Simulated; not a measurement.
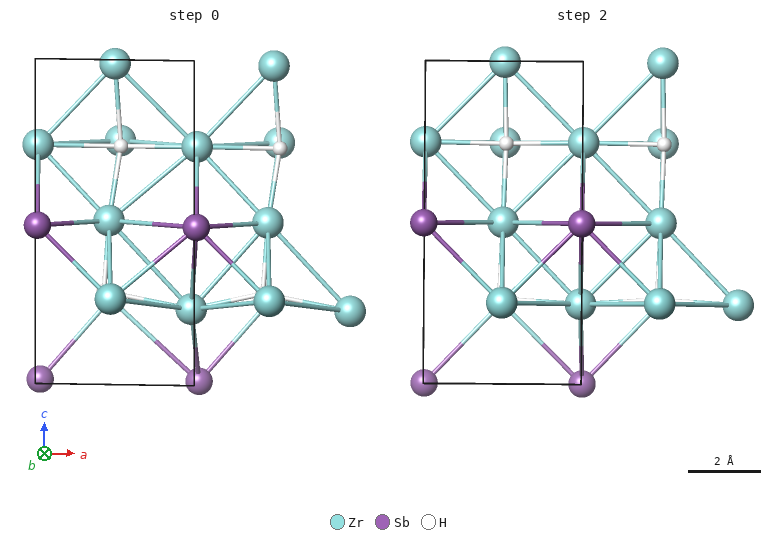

The structure of solid Zr3SbH (a generated structure, set up in P1) (coarse preliminary run) before (left) and after (right) a relaxation, at one scale.

The picture is a ball-and-stick view of the cell of the calculation, reduced to other axes, repeated 2 × 1 × 1 with one cell outlined, seen along the b axis. Lengths and directions refer to the drawn axes.

Level of theory: DFT PBE, scalar-relativistic, plane waves, PAW. (plane-wave cutoff 420 eV; k-point mesh 6 × 6 × 4; occupations gaussian; smearing width 0.2 eV; no spin polarisation; cell and atoms relaxed; force threshold 0.025 eV/Å; at most 60 steps)

> Summarise the run.

The run was cut off at its time limit before the relaxation converged, so the last structure is only a point on the way. The largest move relative to the cell is that of an H atom, 0.29 Å roughly along [2 0 −1]. Largest moves by element: H 0.29 Å, Zr 0.20 Å, Sb 0.16 Å. Cell: a 4.434 → 4.404 Å (−0.7 %), b 4.555 → 4.525 Å (−0.7 %), c 9.062 → 9.005 Å (−0.6 %), α 90.1° → 89.9°, β 90.8° → 90.0°. Volume −1.9 %. Some distances before and after: Sb–Zr 3.518 → 3.162 Å, H–Zr 2.726 → 2.406 Å, Sb–Zr 2.842 → 3.150 Å, Zr–Zr 3.477 → 3.229 Å. Bond angles that change, for instance: Zr–H–Zr 155.4° → 173.2°, Zr–H–Zr 156.3° → 172.9°, Zr–H–Zr 105.4° → 93.5°. The space group stays P1 (No. 1). The energy falls by 127 meV per atom in 2 geometry steps. Largest force component: 1.8 eV/Å at the start, 0.34 eV/Å at the end. Pressure: 0.53 GPa at the start and −0.47 GPa at the end. Cost: 6.9 min on 1 thread of Arm Neoverse V1 (shared host), peak memory 0.82 GiB.
